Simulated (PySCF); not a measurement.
# One shape, several levels: H3O+ (oxonium)

Aim: a comparison of 6 runs (B3LYP/aug-cc-pVTZ, M06-2X/aug-cc-pVTZ, M06-L/aug-cc-pVTZ, PBE/aug-cc-pVTZ, PBE0/aug-cc-pVTZ, SVWN5/aug-cc-pVTZ) of H3O+ (oxonium). Input form: a Python script.

Program for the calculation: PySCF 2.14.0.

2 further runs of the same task are left out: 2 set aside as unsound or not needed.

## Step 1: The system as given

The species is H3O+ (4 atoms), meant as a singlet with charge +1. As SMILES, `[OH3+]`. One bond was lengthened or shortened from a relaxed shape.

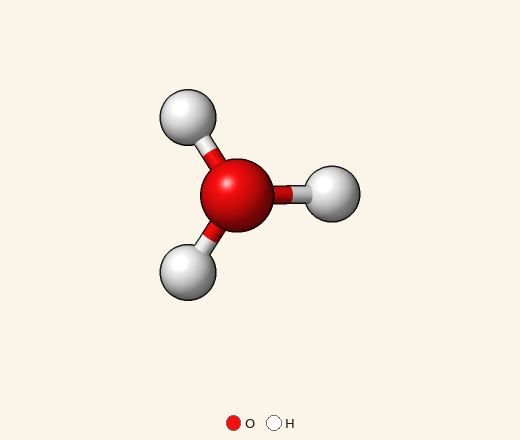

Viewed from a chosen angle; oxygen red, hydrogen white.

## Step 2: The energy at B3LYP/aug-cc-pVTZ (run 1)

calc.py reads:

```python
from pyscf import gto, dft

system = gto.M(
    atom='O 0.287479 -0.015175 0.049429; H 0.305659 0.965285 0.122799; H -0.413410 -0.366620 -0.765680; H 0.094559 -0.445955 0.912449',
    basis='aug-cc-pvtz',
    charge=1,
    max_memory=1860,
    verbose=3,
)

myscf = dft.RKS(system, xc='b3lyp')
myscf.conv_tol = 1e-10
myscf.grids.level = 5
myscf.kernel()
if not myscf.converged:
    myscf = myscf.newton().run(myscf.mo_coeff, myscf.mo_occ)

energy = myscf.e_tot
print('E = %.10f Eh' % energy)
```

Command:

```sh
OMP_NUM_THREADS=1 python calc.py
```

The log of the run:

```text
converged SCF energy = -76.7248861638952
E = -76.7248861639 Eh
```

Wall time 7.2 s (1 thread of Arm Neoverse V2, shared host); peak memory 0.58 GiB.

## Step 3: A single-point energy at M06-2X/aug-cc-pVTZ (run 2)

input.py reads:

```python
from pyscf import gto, dft

mol = gto.M(
    atom='''
O      0.543257    -0.028677     0.093407
H      0.577612     1.824124     0.232056
H     -0.781232    -0.692811    -1.446925
H      0.178691    -0.842733     1.724279
''',
    basis='aug-cc-pvtz',
    charge=1,
    verbose=3,
    max_memory=1860,
    unit='bohr',
)

mf = dft.RKS(mol, xc='m06-2x')
mf.grids.level = 5
mf.conv_tol = 1e-10
mf.kernel()
if not mf.converged:
    mf = mf.newton().run(mf.mo_coeff, mf.mo_occ)

e_tot = mf.e_tot
print('E = %.10f Eh' % e_tot)
```

Command:

```sh
OMP_NUM_THREADS=1 python input.py
```

The log of the run:

```text
converged SCF energy = -76.6880501838273
E = -76.6880501838 Eh
```

Wall time 16 s (1 thread of Arm Neoverse V2, shared host); peak memory 0.64 GiB.

Runs 3 to 5 aren't shown in full; the table further down has their settings and results.

## Step 4: The energy at SVWN5/aug-cc-pVTZ (run 6)

job.py reads:

```python
from pyscf import gto, dft

molecule = gto.M(
    atom='''
O    0.287479  -0.015175   0.049429
H    0.305659   0.965285   0.122799
H   -0.413410  -0.366620  -0.765680
H    0.094559  -0.445955   0.912449
''',
    basis='aug-cc-pvtz',
    charge=1,
    max_memory=1860,
    verbose=3,
)

mf = dft.RKS(molecule, xc='svwn')
mf.grids.level = 5
mf.conv_tol = 1e-10
mf.kernel()
if not mf.converged:
    mf = mf.newton().run(mf.mo_coeff, mf.mo_occ)

e_final = mf.e_tot
print('E = %.10f Eh' % e_final)
```

Command:

```sh
OMP_NUM_THREADS=1 python job.py
```

The log of the run:

```text
converged SCF energy = -76.1619264417639
E = -76.1619264418 Eh
```

Wall time 5.4 s (1 thread of Arm Neoverse V2, shared host); peak memory 0.4 GiB.

## Step 5: Overview of the runs

```tsv
run	level	energy (Eh)	HOMO energy (eV)	LUMO energy (eV)	HOMO–LUMO gap (eV)	wall time
1	B3LYP/aug-cc-pVTZ	-76.724886	-20.00	-8.36	11.64	7.2 s
2	M06-2X/aug-cc-pVTZ	-76.688050	-22.27	-7.12	15.15	16 s
3	M06-L/aug-cc-pVTZ	-76.706630	-18.61	-8.33	10.28	17 s
4	PBE/aug-cc-pVTZ	-76.640243	-18.30	-8.97	9.34	6.9 s
5	PBE0/aug-cc-pVTZ	-76.640722	-20.30	-7.87	12.43	7.2 s
6	SVWN5/aug-cc-pVTZ	-76.161926	-18.36	-8.91	9.44	5.4 s
```

## Step 6: What came out

```
            quantity         value
 run 6: total energy  -76.16193 Eh
  run 6: HOMO energy     -18.36 eV
  run 6: LUMO energy      -8.91 eV
run 6: HOMO–LUMO gap       9.44 eV
```

What this shows: The HOMO–LUMO gap runs from 9.34 eV (PBE/aug-cc-pVTZ) to 15.15 eV (M06-2X/aug-cc-pVTZ). Totals of different functionals can't be ranked against each other. All runs together took 60 s, the longest 17 s.
